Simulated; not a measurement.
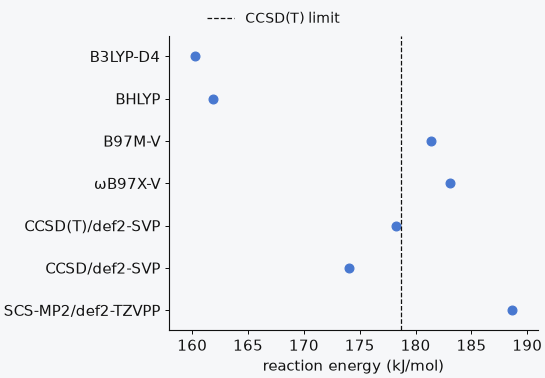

Electronic reaction energy of GeSiNH₆F (F[SiH2][NH][GeH3]) → SiNH₄F (N[SiH2]F) + GeH₂ ([GeH2]) [singlet] (SMILES in brackets) at several levels (functionals in def2-TZVPP unless a basis is named), isolated molecules at PBE0-D4 triple-zeta geometries, minima by their frequencies, no zero-point or thermal terms. The line is frozen-core CCSD(T) at the basis limit (MP2 extrapolated from triple and quadruple zeta, plus CCSD(T) less MP2 in a smaller set). No dispersion term is added to BHLYP. The distance of CCSD(T)/def2-SVP, CCSD/def2-SVP and SCS-MP2/def2-TZVPP to the limit includes basis error. The limit lies 6.3 kJ/mol from CCSD(T)/def2-TZVPP, so the line itself is uncertain by a part of that.

Question: What range do the values span, the line included?

Answer: From 160.2 kJ/mol (B3LYP-D4) to 188.7 kJ/mol (SCS-MP2/def2-TZVPP).

Question: Give the values.

Answer:
```tsv
level	kJ/mol	less CCSD(T) limit
B3LYP-D4	160.2	−18.5
BHLYP	161.9	−16.8
B97M-V	181.4	2.7
ωB97X-V	183.1	4.4
CCSD(T)/def2-SVP	178.2	−0.5
CCSD/def2-SVP	174.0	−4.7
SCS-MP2/def2-TZVPP	188.7	10.0
CCSD(T) limit	178.7	0.0
```

Known limits of this run: no scalar relativity up to krypton; outer-core shells are correlated without core-valence functions, which makes the correlated values less sure; one conformer of each flexible molecule.
